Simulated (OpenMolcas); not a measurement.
# triplet C2Si: levels of theory compared

Aim: a comparison of 3 runs (UHF/STO-3G, UM06-2X/STO-3G, ROCCSD(T)/STO-3G) of triplet C2Si. 

The results are computed with OpenMolcas 26.06.

### Step 1. The structure to begin with

C2Si: 3 atoms, total charge 0, spin state triplet. The coordinates come from a GFN2-xTB relaxation. That shape belongs to the parent species and isn't relaxed for this state.

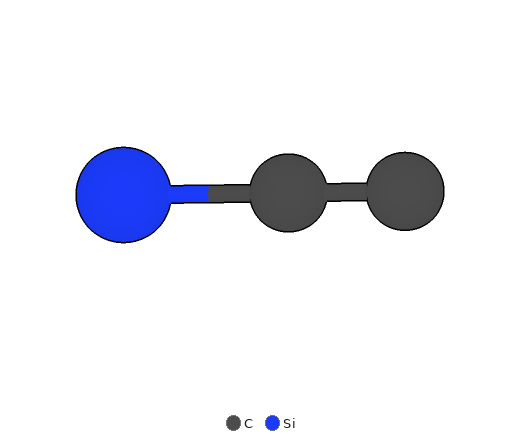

Viewed from a chosen angle; carbon dark grey, silicon blue.

### Step 2. The energy at UHF/STO-3G (run 1)

File job.input:

```
&gateway
baslib = $CurrDir
coord
3
bohr
C     -2.10105420     1.39369191    -0.98789213
C     -0.25543428     0.16860136    -0.12018658
Si     2.35648848    -1.56231218     1.10807871
basis = STO-3G
group = NoSym
&seward
&scf
uhf
spin = 3
thresholds = 1e-10 1e-07 1e-07 1e-05
prorbitals = 1 1
```

The basis set STO-3G is read from a file made from the Basis Set Exchange's data (not shown).

The run is started by

```bash
$ export MOLCAS_MEM=1860
$ pymolcas job.input > job.log
```

What it wrote:

```text
--- Start Module: gateway ---
[...]
--- Stop Module: gateway /rc=_RC_ALL_IS_WELL_ ---
--- Start Module: seward ---
[...]
      Basis functions           19
--- Stop Module: seward /rc=_RC_ALL_IS_WELL_ ---
--- Start Module: scf ---
[...]
       Convergence after  23 Iterations
[...]
::    Total SCF energy                               -360.1835415460
[...]
      Total spin, S                                     1.2162842394
[...]
      Total electronic charge=   26.000000
      Total            charge=   -0.000000
[...]
      Dipole Moment (debye):
      Origin of the operator (angstrom)=    0.3833   -0.2541    0.1802
                   X=  4.0427E-01               Y= -2.6759E-01               Z=  1.9014E-01           Total=  5.2076E-01
      Quadrupole Moment (debye*angstrom):
[...]
--- Stop Module: scf /rc=_RC_ALL_IS_WELL_ ---
[...]
```

Run time: 1.9 s. Hardware: 1 thread of Arm Neoverse V1, shared host; peak memory 0.37 GiB.

### Step 3. A single-point energy at UM06-2X/STO-3G (run 2)

File job.inp:

```
>>> EXPORT MOLCAS_PRINT=2

&GATEWAY
  BasLib=$CurrDir
  Coord
  3
  bohr
  C     -2.10105420     1.39369191    -0.98789213
  C     -0.25543428     0.16860136    -0.12018658
  Si     2.35648848    -1.56231218     1.10807871
  Basis=STO-3G
  Group=NoSym

&SEWARD
  GridInput
  Grid=UltraFine
  End of Grid

&SCF
  UHF
  Spin=3
  KSDFT=M062X
  Thresholds=1e-10 1e-07 1e-07 1e-05
  PrOrbitals=1 1
```

The basis set STO-3G is read from a file made from the Basis Set Exchange's data (not shown).

The run is started by

```bash
$ export MOLCAS_MEM=1860
$ pymolcas job.inp > job.log
```

What it wrote:

```text
--- Start Module: gateway ---
[...]
--- Stop Module: gateway /rc=_RC_ALL_IS_WELL_ ---
--- Start Module: seward ---
[...]
      Basis functions           19
--- Stop Module: seward /rc=_RC_ALL_IS_WELL_ ---
--- Start Module: scf ---
[...]
       Convergence after  22 Iterations
[...]
::    Total KS-DFT energy                            -361.1237822343
[...]
      Total spin, S                                     1.0224010200
[...]
      Total electronic charge=   26.000000
      Total            charge=   -0.000000
[...]
      Dipole Moment (debye):
      Origin of the operator (angstrom)=    0.3833   -0.2541    0.1802
                   X=  7.5902E-01               Y= -5.0279E-01               Z=  3.5696E-01           Total=  9.7792E-01
      Quadrupole Moment (debye*angstrom):
[...]
--- Stop Module: scf /rc=_RC_ALL_IS_WELL_ ---
[...]
```

It took 8.7 s on 1 thread of Arm Neoverse V1, shared host; peak memory 0.37 GiB.

### Step 4. The energy at ROCCSD(T)/STO-3G (run 3)

File job.inp:

```
>>> EXPORT MOLCAS_PRINT=2

&GATEWAY
  BasLib
  $CurrDir
  Coord
  3
  bohr
  C     -2.10105420     1.39369191    -0.98789213
  C     -0.25543428     0.16860136    -0.12018658
  Si     2.35648848    -1.56231218     1.10807871
  Basis
  STO-3G
  Group
  NoSym

&SEWARD

&SCF
  UHF
  Spin
  3
  Thresholds
  1e-10 1e-07 1e-07 1e-05
  PrOrbitals
  1 1

&RASSCF
  FileOrb
  $Project.UnaOrb
  Spin
  3
  Nactel
  2 0 0
  Inactive
  12
  Ras2
  2
  OutOrbitals
  Canonical
  OrbListing
  Nothing

&MOTRA
  JobIph
  Frozen
  7

&CCSDT
  CCT
  Triples
  3
  Iterations
  80
  Accuracy
  1e-08
  Extrapolation
  5 4
```

The basis set STO-3G is read from a file made from the Basis Set Exchange's data (not shown).

The run is started by

```bash
$ export MOLCAS_MEM=1860
$ pymolcas job.inp > job.log
```

What it wrote:

```text
--- Start Module: gateway ---
[...]
--- Stop Module: gateway /rc=_RC_ALL_IS_WELL_ ---
[...]
      Basis functions           19
[...]
       Convergence after  23 Iterations
[...]
::    Total SCF energy                               -360.1835415460
[...]
      Total spin, S                                     1.2162842394
[...]
      Number of active orbitals                  2
[...]
      Spin quantum number                      1.0
[...]
      Active orbitals                            2
[...]
      Number of CSFs                             1
[...]
      Number of root(s) required                 1
[...]
      Convergence after 15 iterations
[...]
      printout of CI-coefficients larger than  0.05 for root  1
      energy=    -360.138803
      conf/sym  11     Coeff  Weight
             1  uu   1.00000 1.00000
      Natural orbitals and occupation numbers for root  1
      sym 1:   1.000000   1.000000
      ************************************************************************************************************************
      *                                                    Final results                                                     *
[...]
::    RASSCF root number  1 Total energy:   -360.13880268
[...]
      Total electronic charge=   26.000000
      Total            charge=   -0.000000
[...]
      Dipole Moment (debye):
      Origin of the operator (angstrom)=    0.3833   -0.2541    0.1802
                   X=  5.5228E-01               Y= -3.6596E-01               Z=  2.5971E-01           Total=  7.1161E-01
      Quadrupole Moment (debye*angstrom):
[...]
--- Start Module: motra ---
[...]
      *** WARNING: Default frozen orbitals is overwritten by user input.
      *** Default values:   4
[...]
--- Stop Module: motra /rc=_RC_ALL_IS_WELL_ ---
--- Start Module: ccsdt ---
[...]
      Convergence after                    25  Iterations
      Total energy (diff) :    -360.33299648      -0.00000000
[...]
 METHOD                       : CCSD+T(CCSD)+<T3(1)WT1>+<T3(1)UT2> = CCSD(T)
[...]
       CCSD     =      -360.3329964758285
[...]
--- Stop Module: ccsdt /rc=_RC_ALL_IS_WELL_ ---
[...]
```

It took 2.8 s on 1 thread of Arm Neoverse V1, shared host; peak memory 0.37 GiB.

### Step 5. Overview of the runs

| run | level | integration grid | frozen core orbitals | energy (Eh) | dipole moment (D) | HOMO energy (eV) | LUMO energy (eV) | wall time |
| --- | --- | --- | --- | --- | --- | --- | --- | --- |
| 1 | UHF/STO-3G | – | – | -360.183542 | 0.52 | -4.66 | 5.35 | 1.9 s |
| 2 | UM06-2X/STO-3G | UltraFine | – | -361.123782 | 0.98 | -2.51 | 0.94 | 8.7 s |
| 3 | ROCCSD(T)/STO-3G | – | 7 | -360.336358 | – | – | – | 2.8 s |

### Step 6. Results

| quantity | value |
| --- | --- |
| run 3: total energy | -360.33636 Eh |
| run 3: (T) correction | -3.36 mEh |

**Reading.** In runs 1, 2, 3 the basis is minimal, so the values are rough. Spin contamination of the reference: run 1 ⟨S²⟩ = 2.70. Where it is this large, the reference is a mixture of spin states, and values that rest on it are in doubt. All runs together took 13 s, the longest 8.7 s.
